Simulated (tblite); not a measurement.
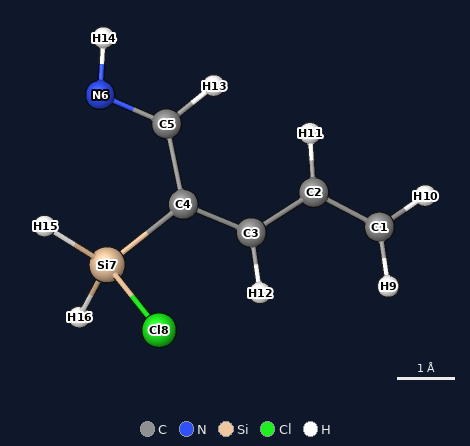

The input geometry (ball-and-stick view, seen at a tilt; atoms are numbered from 1 in the order of the input).

## Geometry relaxation, with input and output: C5H8ClNSi (part 1 of 2)

System: C5H8ClNSi.
Method: GFN2-xTB geometry optimisation, gas phase (tblite 0.8.0).

It belongs to a series of runs on one base structure; here: H on C replaced by vinyl.

The input:
```
{"job": {"kind": "relax", "xc": "GFN2-xTB", "basis": "xTB"}, "charge": 0, "multiplicity": 1}
C      2.904600    -0.984500     0.361300
C      1.859000    -0.172900     0.068300
C      0.497100    -0.629200     0.148700
C     -0.641300     0.091600    -0.079900
C     -0.595400     1.528800    -0.395200
N     -1.596800     2.216100    -0.851100
Si    -2.328600    -0.670800     0.009700
Cl    -2.310600    -1.724800     1.782900
H      2.768300    -2.018200     0.669100
H      3.911600    -0.615200     0.300600
H      2.084300     0.839100    -0.224800
H      0.385800    -1.689100     0.394900
H      0.362800     2.048200    -0.249300
H     -1.299600     3.191000    -1.003200
H     -3.480800     0.271100     0.114600
H     -2.528000    -1.672300    -1.058200
```

The first line tells a small driver script what to run in tblite; the rest is the geometry in Å.

Hardware: 1 CPU thread, shared host.

Launched with:
```bash
OMP_NUM_THREADS=1 python <driver script> task.json out
```

The program's output:
```
step      E/eV     max force
  0    -651.31404    1.975
  1    -651.39683    1.553
  2    -651.43260    0.397
  3    -651.44984    0.465
  4    -651.46845    0.399
  5    -651.47845    0.271
  6    -651.48484    0.233
  7    -651.48964    0.197
  8    -651.49329    0.128
  9    -651.49510    0.115
 10    -651.49640    0.107
 11    -651.49810    0.123
 12    -651.50012    0.124
 13    -651.50206    0.109
 14    -651.50389    0.104
 15    -651.50567    0.105
 16    -651.50746    0.120
 17    -651.50907    0.107
 18    -651.51034    0.086
 19    -651.51136    0.081
 20    -651.51222    0.084
 21    -651.51298    0.081
 22    -651.51374    0.078
 23    -651.51457    0.080
 24    -651.51537    0.075
 25    -651.51597    0.051
 26    -651.51632    0.042
 27    -651.51656    0.046
 28    -651.51681    0.041
 29    -651.51718    0.048
 30    -651.51763    0.060
 31    -651.51808    0.047
 32    -651.51845    0.047
 33    -651.51878    0.051
 34    -651.51916    0.051
 35    -651.51964    0.063
 36    -651.52021    0.057
 37    -651.52088    0.077
 38    -651.52185    0.105
 39    -651.52337    0.121
 40    -651.52543    0.127
 41    -651.52758    0.139
 42    -651.52960    0.158
 43    -651.53168    0.173
 44    -651.53452    0.174
 45    -651.53788    0.196
 46    -651.54003    0.188
 47    -651.54287    0.138
 48    -651.54431    0.090
 49    -651.54527    0.093
 50    -651.54684    0.099
 51    -651.54861    0.106
 52    -651.55066    0.144
 53    -651.55240    0.145
 54    -651.55481    0.177
 55    -651.55666    0.121
 56    -651.55928    0.077
 57    -651.56040    0.101
 58    -651.56230    0.101
 59    -651.56481    0.149
 60    -651.56827    0.163
 61    -651.57149    0.182
 62    -651.57578    0.160
 63    -651.57890    0.143
 64    -651.58165    0.139
 65    -651.58487    0.143
 66    -651.58837    0.102
 67    -651.59033    0.098
 68    -651.59119    0.082
 69    -651.59164    0.054
 70    -651.59210    0.063
 71    -651.59262    0.069
 72    -651.59313    0.058
 73    -651.59351    0.047
 74    -651.59376    0.037
 75    -651.59396    0.041
 76    -651.59415    0.040
 77    -651.59438    0.036
 78    -651.59459    0.038
 79    -651.59481    0.039
 80    -651.59503    0.037
 81    -651.59524    0.030
 82    -651.59542    0.034
 83    -651.59558    0.039
 84    -651.59576    0.035
 85    -651.59595    0.033
 86    -651.59611    0.032
 87    -651.59624    0.033
 88    -651.59637    0.037
 89    -651.59657    0.048
 90    -651.59692    0.061
 91    -651.59745    0.058
 92    -651.59802    0.050
 93    -651.59850    0.051
 94    -651.59887    0.041
 95    -651.59921    0.047
 96    -651.59956    0.043
 97    -651.59984    0.035
 98    -651.60006    0.029
 99    -651.60027    0.029
100    -651.60049    0.037
101    -651.60064    0.022
102    -651.60073    0.030
103    -651.60077    0.014
104    -651.60081    0.031
105    -651.60084    0.016
106    -651.60088    0.020
107    -651.60091    0.015
108    -651.60093    0.011
109    -651.60096    0.010
```

Trajectory as extended XYZ (Å, eV, eV/Å), 14 of the 110 frames kept, from step=0 to step=109:
```
16
Properties=species:S:1:pos:R:3:forces:R:3 step=0 energy=-651.31404
C     2.9046   -0.9845    0.3613   -0.9420   0.4260  -0.1730
C     1.8590   -0.1729    0.0683    0.8300  -0.9390   0.3740
C     0.4971   -0.6292    0.1487   -0.4360   0.2220  -0.1750
C    -0.6413    0.0916   -0.0799    0.9570   1.1420  -0.2040
C    -0.5954    1.5288   -0.3952   -0.7680   0.5220  -0.5650
N    -1.5968    2.2161   -0.8511    1.5960  -0.9230   0.7080
Si   -2.3286   -0.6708    0.0097   -1.3400  -0.4170   0.3550
Cl   -2.3106   -1.7248    1.7829   -0.0300   0.1350  -0.3060
H     2.7683   -2.0182    0.6691    0.0120   0.3450  -0.1150
H     3.9116   -0.6152    0.3006    0.0740  -0.0670   0.0180
H     2.0843    0.8391   -0.2248   -0.1500   0.0830  -0.0370
H     0.3858   -1.6891    0.3949    0.0190   0.3360  -0.0290
H     0.3628    2.0482   -0.2493    0.0180  -0.3370   0.1200
H    -1.2996    3.1910   -1.0032   -0.4870  -0.3710  -0.0160
H    -3.4808    0.2711    0.1146    0.5920  -0.3490  -0.0850
H    -2.5280   -1.6723   -1.0582    0.0550   0.1910   0.1300
16
Properties=species:S:1:pos:R:3:forces:R:3 step=8 energy=-651.49329
C     2.8854   -0.9769    0.3587    0.1150  -0.0550   0.0130
C     1.8589   -0.1782    0.0708    0.0110   0.0460  -0.0190
C     0.4854   -0.6063    0.1354    0.0550  -0.0120   0.0210
C    -0.6264    0.1296   -0.0901    0.0670  -0.0030   0.0430
C    -0.5445    1.5392   -0.4022    0.1100   0.0340   0.0320
N    -1.5562    2.1627   -0.8291   -0.0510   0.0060  -0.0040
Si   -2.3390   -0.6764    0.0271   -0.0800   0.0180   0.0510
Cl   -2.3209   -1.7299    1.7690   -0.0040   0.0280  -0.0860
H     2.7536   -2.0046    0.6605   -0.0630   0.0530  -0.0260
H     3.9050   -0.6278    0.3044   -0.0710  -0.0210   0.0080
H     2.0622    0.8416   -0.2270    0.0050  -0.0310  -0.0010
H     0.3575   -1.6479    0.3943    0.0000  -0.1190   0.0380
H     0.4322    2.0153   -0.2253   -0.1170   0.0210  -0.0480
H    -1.3983    3.1516   -1.0119   -0.0800  -0.0150  -0.0150
H    -3.4412    0.2682    0.1050    0.0650   0.0250  -0.0010
H    -2.5212   -1.6514   -1.0510    0.0390   0.0260  -0.0070
16
Properties=species:S:1:pos:R:3:forces:R:3 step=17 energy=-651.50907
C     2.8926   -0.9875    0.3562    0.0230  -0.0390   0.0160
C     1.8688   -0.1855    0.0701    0.0610   0.0460   0.0000
C     0.4992   -0.6169    0.1513    0.0880   0.0200   0.0050
C    -0.6017    0.1348   -0.0630   -0.0020  -0.0190  -0.0050
C    -0.5407    1.5414   -0.3946    0.0150  -0.0010   0.0100
N    -1.5865    2.1155   -0.8112   -0.0220   0.0180  -0.0090
Si   -2.3257   -0.6437    0.0249   -0.0530  -0.0480   0.0800
Cl   -2.3337   -1.7372    1.7404   -0.0180   0.0260  -0.0420
H     2.7214   -2.0094    0.6530    0.0800  -0.0130   0.0150
H     3.9159   -0.6504    0.3107   -0.0690  -0.0560  -0.0110
H     2.0615    0.8323   -0.2336    0.0320   0.0380  -0.0010
H     0.3747   -1.6615    0.4130   -0.0480   0.0130   0.0100
H     0.4174    2.0593   -0.2508   -0.0430  -0.0310  -0.0160
H    -1.4813    3.1048   -1.0214   -0.0410   0.0190  -0.0150
H    -3.4040    0.3238    0.1052    0.0060  -0.0030   0.0090
H    -2.4856   -1.6110   -1.0617   -0.0080   0.0290  -0.0460
16
Properties=species:S:1:pos:R:3:forces:R:3 step=25 energy=-651.51597
C     2.9039   -1.0030    0.3585    0.0160  -0.0140   0.0030
C     1.8890   -0.1858    0.0770    0.0180   0.0000   0.0090
C     0.5131   -0.6051    0.1632    0.0440   0.0090   0.0140
C    -0.5952    0.1370   -0.0510    0.0260   0.0240  -0.0260
C    -0.5574    1.5401   -0.3986    0.0260   0.0360   0.0070
N    -1.6177    2.0950   -0.8056   -0.0160  -0.0100  -0.0140
Si   -2.3228   -0.6356    0.0303   -0.0140  -0.0040   0.0250
Cl   -2.3562   -1.7462    1.7285   -0.0060  -0.0140  -0.0210
H     2.7384   -2.0250    0.6610   -0.0150   0.0250  -0.0050
H     3.9316   -0.6834    0.3027   -0.0480   0.0060  -0.0150
H     2.0963    0.8310   -0.2287   -0.0120  -0.0270   0.0170
H     0.3788   -1.6476    0.4296    0.0100   0.0020   0.0200
H     0.3953    2.0692   -0.2732    0.0140   0.0060  -0.0200
H    -1.5414    3.0840   -1.0317    0.0130  -0.0150   0.0060
H    -3.3856    0.3463    0.1175   -0.0320  -0.0090   0.0260
H    -2.4779   -1.5620   -1.0908   -0.0250  -0.0150  -0.0280
16
Properties=species:S:1:pos:R:3:forces:R:3 step=34 energy=-651.51916
C     2.9092   -1.0125    0.3600    0.0010   0.0160  -0.0040
C     1.9000   -0.1836    0.0914    0.0030  -0.0060  -0.0010
C     0.5224   -0.5951    0.1828    0.0210  -0.0020   0.0150
C    -0.5853    0.1430   -0.0492    0.0120  -0.0010   0.0010
C    -0.5522    1.5430   -0.4113   -0.0270   0.0150   0.0090
N    -1.6256    2.0815   -0.8062   -0.0250   0.0040  -0.0130
Si   -2.3199   -0.6250    0.0251   -0.0040  -0.0170   0.0480
Cl   -2.3683   -1.7736    1.7001    0.0340  -0.0140  -0.0320
H     2.7370   -2.0326    0.6664    0.0020   0.0430  -0.0190
H     3.9365   -0.6977    0.2840   -0.0170  -0.0220   0.0130
H     2.1159    0.8311   -0.2149   -0.0270  -0.0200   0.0100
H     0.3895   -1.6341    0.4634   -0.0170   0.0030   0.0140
H     0.3951    2.0857   -0.3064    0.0250  -0.0370  -0.0100
H    -1.5677    3.0695   -1.0393    0.0190   0.0060  -0.0120
H    -3.3966    0.3370    0.1554   -0.0090   0.0310   0.0080
H    -2.4976   -1.5278   -1.1127    0.0060   0.0030  -0.0270
16
Properties=species:S:1:pos:R:3:forces:R:3 step=42 energy=-651.52960
C     2.9174   -1.0156    0.3583   -0.0690  -0.0110   0.0190
C     1.9105   -0.1679    0.1404   -0.0520   0.0190  -0.0040
C     0.5290   -0.5652    0.2692   -0.0100  -0.0220  -0.0240
C    -0.5806    0.1528   -0.0194    0.0010   0.0530   0.0180
C    -0.5500    1.5311   -0.4553    0.0230   0.0080  -0.0610
N    -1.6393    2.0628   -0.8160   -0.0280  -0.0090   0.0110
Si   -2.3289   -0.5967    0.0331    0.0610  -0.0080   0.0190
Cl   -2.3038   -1.9380    1.5579   -0.0030  -0.0160   0.0000
H     2.7187   -2.0323    0.6585    0.0280  -0.0060   0.0020
H     3.9572   -0.7489    0.2466   -0.1420   0.0700  -0.0030
H     2.1092    0.8492   -0.1673    0.0800  -0.0180   0.0020
H     0.3886   -1.5822    0.6151    0.0050  -0.0470  -0.0040
H     0.4130    2.0578   -0.4457   -0.0300  -0.0040   0.0140
H    -1.5920    3.0380   -1.1027    0.0420  -0.0380  -0.0090
H    -3.4117    0.3368    0.3077    0.1000  -0.0290   0.0150
H    -2.5448   -1.3728   -1.1919   -0.0050   0.0580   0.0040
16
Properties=species:S:1:pos:R:3:forces:R:3 step=50 energy=-651.54684
C     2.8945   -1.0228    0.3656    0.0600  -0.0310   0.0090
C     1.9010   -0.1533    0.1928    0.0230   0.0190   0.0190
C     0.5238   -0.5358    0.3573    0.0100  -0.0020  -0.0380
C    -0.5777    0.1662    0.0164   -0.0170   0.0630   0.0010
C    -0.5474    1.5125   -0.5091    0.0410  -0.0050  -0.0480
N    -1.6521    2.0365   -0.8327    0.0020   0.0100  -0.0130
Si   -2.3166   -0.5849    0.0573   -0.0300   0.0680  -0.0540
Cl   -2.2320   -2.1200    1.3797   -0.0300  -0.0180  -0.0110
H     2.7027   -2.0422    0.6551   -0.0040  -0.0240   0.0270
H     3.9244   -0.7558    0.2068    0.0250   0.0230   0.0140
H     2.1299    0.8574   -0.1123   -0.0340   0.0270  -0.0110
H     0.3848   -1.5290    0.7674   -0.0100  -0.0360  -0.0370
H     0.4217    2.0233   -0.6018   -0.0740  -0.0460   0.0460
H    -1.6057    2.9896   -1.1868    0.0030  -0.0360  -0.0120
H    -3.3643    0.3231    0.4973    0.0480  -0.0280   0.0540
H    -2.5948   -1.1558   -1.2644   -0.0110   0.0170   0.0550
```

Run time: the GFN2-xTB geometry optimisation behind this (16 atoms in its input) took 1.6 s of wall time on one thread of Arm Neoverse N1, with a peak memory of 0.18 GiB. The machine was shared with other jobs, which can slow a run.
